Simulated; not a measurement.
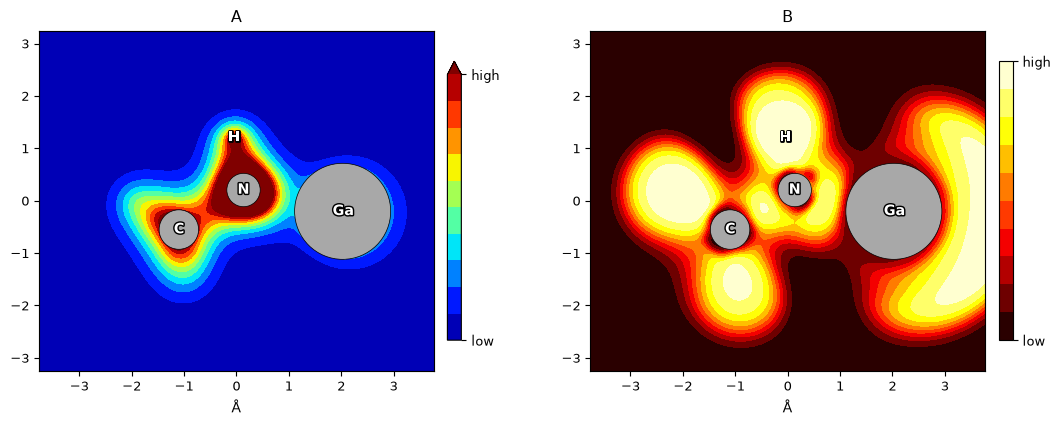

CH$_{3}$GaInN: 2 fields on the plane of atoms C1, N4 and Ga2, with unlabelled colour scales. Grey discs cover the atomic cores.

Geometry: B3LYP-D3(BJ)/def2-SVP; core potentials replace the inner electrons of In.

These are results of an electronic-structure code, isolated molecule in a Gaussian basis; Kohn-Sham density functional theory, functional PBE0, not measurements.

```xyz
7

C     0.7488   -0.1858   -0.2800
Ga   -1.5999   -1.7923    1.0590
In    0.0638   -1.4054   -2.1795
N    -0.5978   -0.3685    0.2154
H     1.0684    0.8646   -0.3348
H     1.4840   -0.7721    0.2931
H    -1.1906    0.4340   -0.0199
```

> Match the panels to the quantities (electron density and electron localisation function).

Panel A: electron density. Panel B: electron localisation function. From the grid: C–N (1.45 Å): ρ at the midpoint is about 1.9 e/Å³; the ELF peaks at about 0.90 between the atoms; a shared electron pair. Ga–N (1.93 Å): the density is about 0.72 e/Å³ at the midpoint; the ELF peaks at about 0.90 in the valence shell of N, 0.6 Å from its nucleus, and is about 0.30 at the midpoint.

Cost: the run behind this (7 atoms in its input) took 15 s of wall time on one thread of Arm Neoverse V2. Launch command: `dft run input.yaml --threads 1 --pin off --max-ram 2610MiB --events-out events.jsonl --progress --plain --runs-dir runs`. The host was shared with other jobs. The program was a development build.
